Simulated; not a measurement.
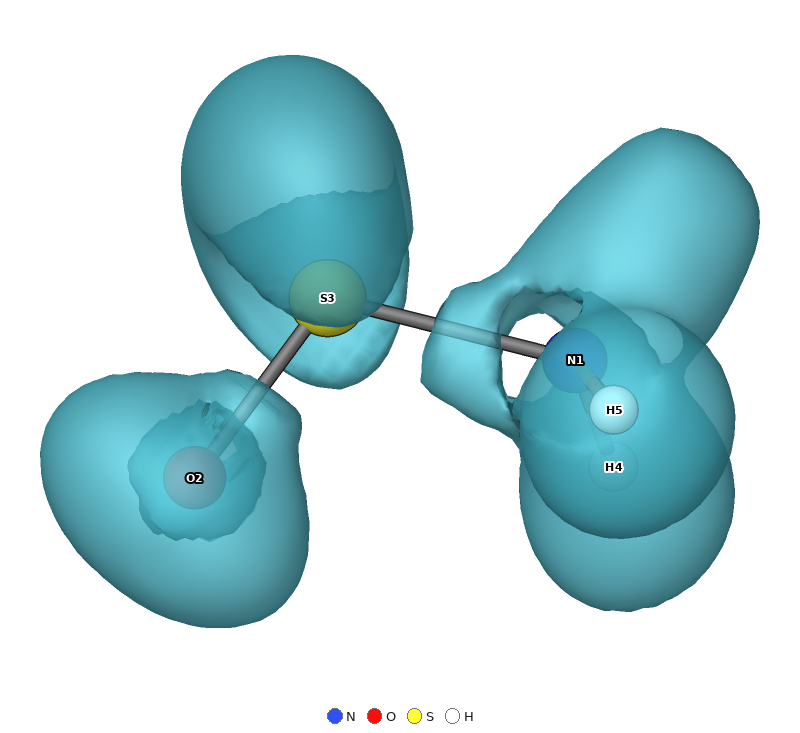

H₂NOS (doublet). Isosurface of the ELF at 0.75 (cyan), seen from one side. Core shells and regions of very low density are left out.

Geometry: B3LYP-D3(BJ)/def2-SVP.

Computed with isolated molecule in a Gaussian basis; Kohn-Sham density functional theory, functional PBE0.

```yaml
atoms:
  - { symbol: N, position_ang: [0.2048, -1.1297, 1.8491] }
  - { symbol: O, position_ang: [-1.6940, 0.4854, 2.7946] }
  - { symbol: S, position_ang: [-0.5907, 0.3783, 1.7545] }
  - { symbol: H, position_ang: [-0.4302, -1.9115, 1.6704] }
  - { symbol: H, position_ang: [0.6602, -1.2685, 2.7546] }
```

### Where are the electrons localised?

The ELF exceeds this value in one region on O in which the atom's valence shell and bonds are merged, one lobe on S, pointing away from the bonds (non-bonding electrons, which may merge into one lobe) and one joined region spread over several atoms (H, N), in which their bonds and any lone pairs are merged.

Values along some short contacts:
S–O (1.52 Å): the ELF peaks at about 0.80 between the atoms (a polar covalent bond). S–N (1.71 Å): the ELF peaks at about 0.90 between the atoms, as expected for a shared electron pair.

Cost: the run behind this (5 atoms in its input) took 9.9 s of wall time on one thread of Arm Neoverse N1. The command was `dft run input.yaml --threads 1 --pin off --max-ram 2610MiB --events-out events.jsonl --progress --plain --runs-dir runs`. The host was shared, so the time is rough. The program was a development build.
